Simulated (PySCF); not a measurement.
## Excited-state calculation of C3H5FSe

- system: C3H5FSe, SMILES C=C[Se]CF
- method: TDDFT PBE0/def2-SVPD, vertical, gas phase, core orbitals frozen in the response (PySCF 2.14.0)

The geometry comes from this level: GFN2-xTB.

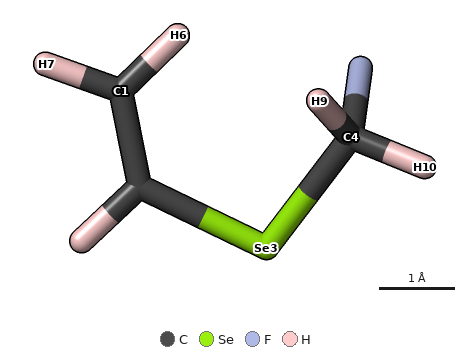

Fig. 1: The structure (stick view, seen on its broad side; atoms are numbered from 1 in the order of the input). Bond lengths as drawn: C–C 1.32 Å, C–F 1.36 Å, C–H 1.08 to 1.09 Å and C–Se 1.90 to 1.96 Å.

**Input file**
```
{"job": {"kind": "uv", "xc": "PBE0", "basis": "def2-SVPD", "nstates": 6, "ntriplets": 2}, "charge": 0, "multiplicity": 1}
C      1.471520     0.075162     0.365351
C      1.058773    -0.919336    -0.399912
Se    -0.714042    -1.228135    -1.014500
C     -1.578834     0.456233    -0.504130
F     -1.763386     0.543240     0.837401
H      0.815997     0.841425     0.741437
H      2.505386     0.151106     0.657667
H      1.726074    -1.694514    -0.751644
H     -0.952986     1.296456    -0.820129
H     -2.559621     0.483017    -0.986909
```

The first line tells a small driver script what to run in PySCF; the rest is the geometry in Å.

Machine: 1 CPU thread, shared host.

Launch command:
```bash
OMP_NUM_THREADS=1 python <driver script> task.json out
```

**What the program printed**
```
coarse grid: 40536 points
cycle   1  E = -2617.6745222201  dE = -4.494e-01  |g| = 4.644e-01  |ddm| = 4.630e+00
cycle   2  E = -2617.6360900831  dE =  3.843e-02  |g| = 6.562e-01  |ddm| = 1.091e+00
cycle   3  E = -2617.7167044312  dE = -8.061e-02  |g| = 5.764e-02  |ddm| = 5.774e-01
cycle   4  E = -2617.7173368764  dE = -6.324e-04  |g| = 1.885e-02  |ddm| = 9.210e-02
cycle   5  E = -2617.7174097857  dE = -7.291e-05  |g| = 8.692e-03  |ddm| = 3.692e-02
cycle   6  E = -2617.7174292249  dE = -1.944e-05  |g| = 2.363e-03  |ddm| = 1.294e-02
cycle   7  E = -2617.7174305074  dE = -1.282e-06  |g| = 6.168e-04  |ddm| = 3.419e-03
final grid: 85168 points
cycle   8  E = -2617.7174237337  dE =  1.024e-07  |g| = 1.034e-03  |ddm| = 5.307e-03
cycle   9  E = -2617.7174231514  dE =  5.823e-07  |g| = 1.800e-03  |ddm| = 3.374e-03
cycle  10  E = -2617.7174240203  dE = -8.689e-07  |g| = 1.094e-04  |ddm| = 2.136e-03
cycle  11  E = -2617.7174240235  dE = -3.134e-09  |g| = 1.646e-05  |ddm| = 1.567e-04
cycle  12  E = -2617.7174240235  dE = -6.639e-11  |g| = 2.613e-06  |ddm| = 2.612e-05
```

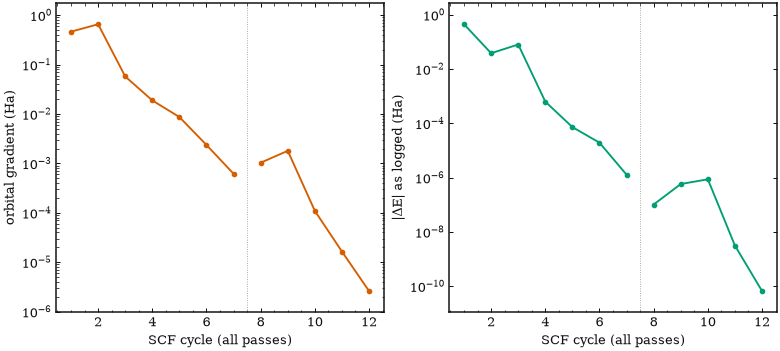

Fig. 2: Convergence of the self-consistent field: orbital gradient and size of the energy change against the SCF cycle. The dotted line marks the change from a coarse to the final integration grid. The first 7 cycles use a coarse grid, the final grid takes over at cycle 8, and the field converges after 12 cycles in all.

```
converged SCF energy = -2617.7174240235

Static polarisability (au): isotropic 67.163, principal 50.512 69.086 81.890

Singlet excitations
state   eV       nm        f      main configurations
  1   4.9498    250.5   0.00657   H->L+1 0.55, H->L 0.41
  2   5.4666    226.8   0.15049   H->L 0.53, H->L+1 0.39
  3   5.9358    208.9   0.02729   H->L+2 0.95
  4   6.1247    202.4   0.02414   H->L+3 0.97
  5   6.7089    184.8   0.01085   H->L+4 0.89
  6   6.9478    178.5   0.01435   H->L+6 0.58, H->L+5 0.38

Triplet excitations (Tamm-Dancoff, eV): 3.8717 4.5470
```

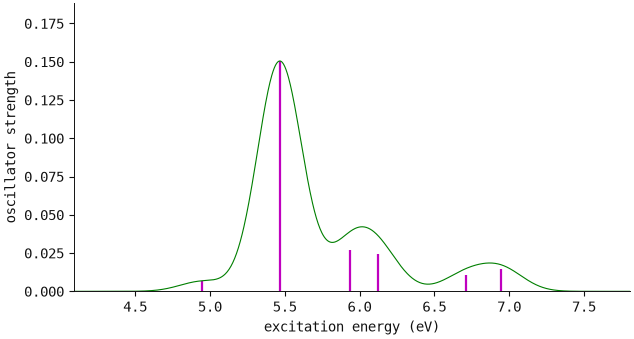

Fig. 3: Computed excitations as sticks (degenerate states added up, dark ones marked on the axis), with a Gaussian envelope of 0.35 eV full width at half maximum, scaled to the tallest. Of the 6 states the lowest lies at 4.95 eV (f = 0.007); the strongest line is at 5.47 eV, or 227 nm (f = 0.150).

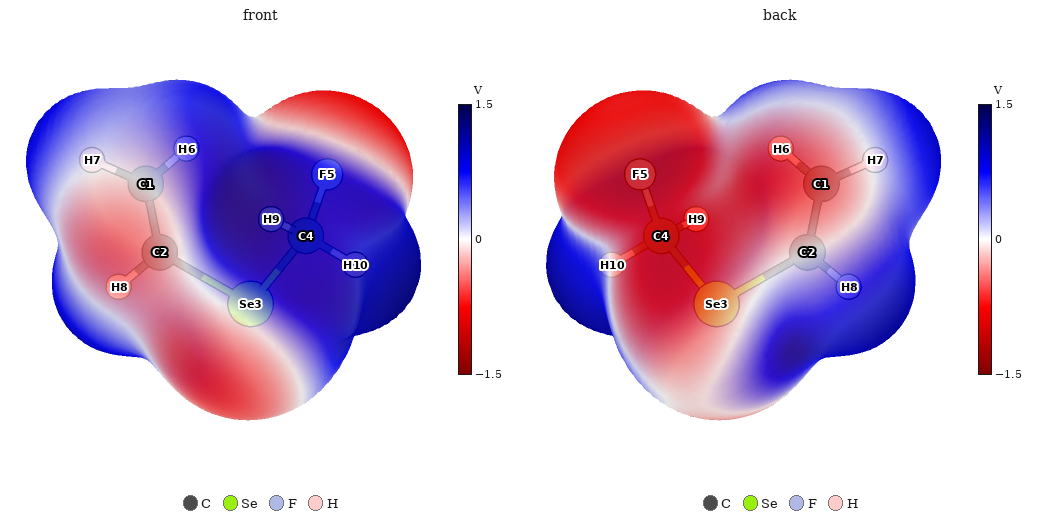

Fig. 4: The electrostatic potential painted on the density surface at 0.002 e/bohr³, seen at a tilt and from behind; red is negative and blue positive. Its dipole moment is 1.34 D.

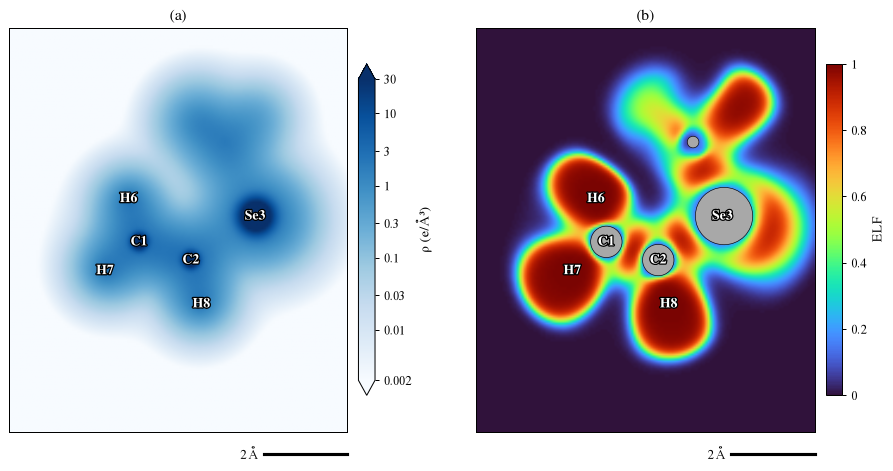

Fig. 5: (a) total electron density; (b) ELF on the plane of atoms H6, C1 and H7. Grey discs, where drawn, cover atomic cores. Atoms in the plane: C, Se and H. C–C (1.32 Å): ρ is about 2.3 e/Å³ halfway; the ELF peaks at about 0.90 between the atoms; a multiple bond by its length, whose ELF region spreads away from the axis. C–H (1.08 Å): ρ at the midpoint is about 2 e/Å³; the ELF climbs to about 1 towards the hydrogen, as it does in any bond to H (a covalent bond by its length).

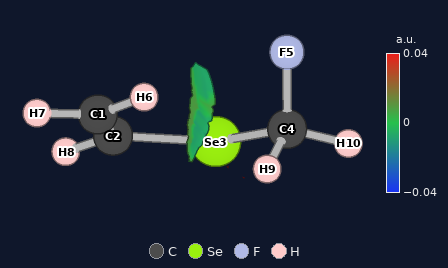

Fig. 6: Non-covalent interaction (NCI) plot: the surface where the reduced density gradient is 0.6, for densities under 0.05 a.u., coloured by sign(λ₂)ρ; seen from the side.

**Results in brief**

| quantity | value |
| --- | --- |
| outcome | converged |
| total energy | −2617.717424 hartree |
| HOMO | −6.49 eV |
| LUMO | −0.26 eV |
| dipole moment | 1.34 D |
| mean polarisability | 67.16 a.u. |
| lowest singlet excitation | 4.95 eV |
| wall time | 19 s |
| peak memory | 0.77 GiB |

Spin–orbit coupling is left out, which matters for the heavy atoms.

Hardware used: one thread of Arm Neoverse V1. The machine was shared with other jobs.
